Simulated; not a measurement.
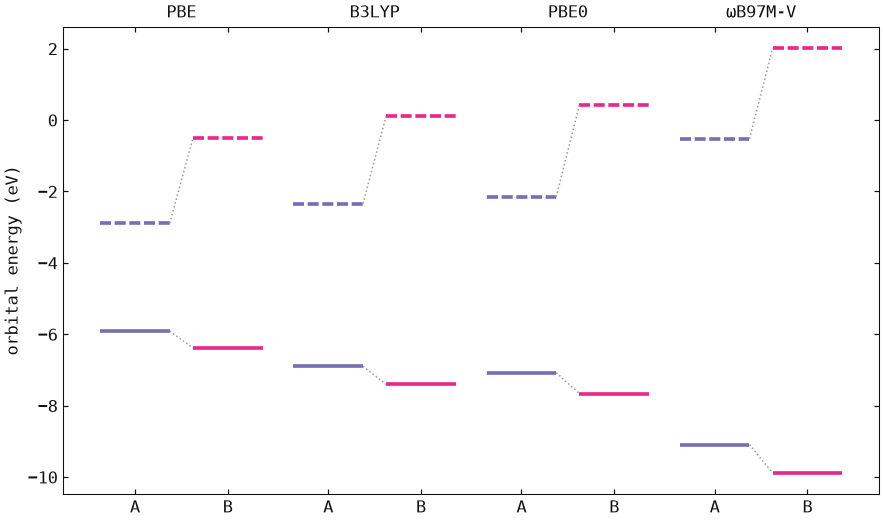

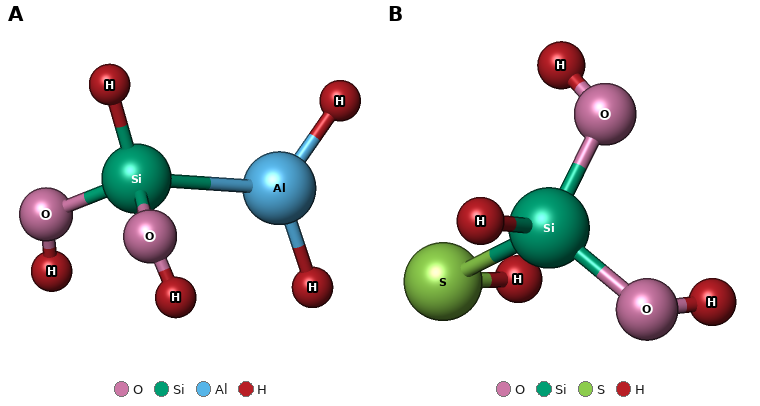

One change: A, AlSiH₅O₂ (SMILES O[SiH](O)[AlH2]), becomes B, SiH₄SO₂ (SMILES O[SiH](O)S). AlH₂ on Si is replaced by SH. HOMO (solid) and LUMO (dashed) computed in def2-TZVPP at PBE0-D4/def2-TZVP geometries, both minima by their frequencies, gas phase. Empty levels above zero depend strongly on the basis.

Question: What does the change do to HOMO and LUMO?

Answer: PBE: the HOMO falls by 0.47 eV, the LUMO rises by 2.38 eV, and the separation goes from 3.02 to 5.88 eV. B3LYP: the HOMO falls by 0.50 eV, the LUMO rises by 2.46 eV, and the separation goes from 4.56 to 7.52 eV. PBE0: the HOMO falls by 0.59 eV, the LUMO rises by 2.58 eV, and the separation goes from 4.92 to 8.10 eV. ωB97M-V: the HOMO falls by 0.79 eV, the LUMO rises by 2.55 eV, and the separation goes from 8.57 to 11.91 eV.

Question: Do the functionals agree on the effect?

Answer: They agree on the direction for both levels; the HOMO shift lies between −0.79 and −0.47 eV and the LUMO shift between 2.38 and 2.58 eV, while the separations themselves differ by up to 6.0 eV between functionals.
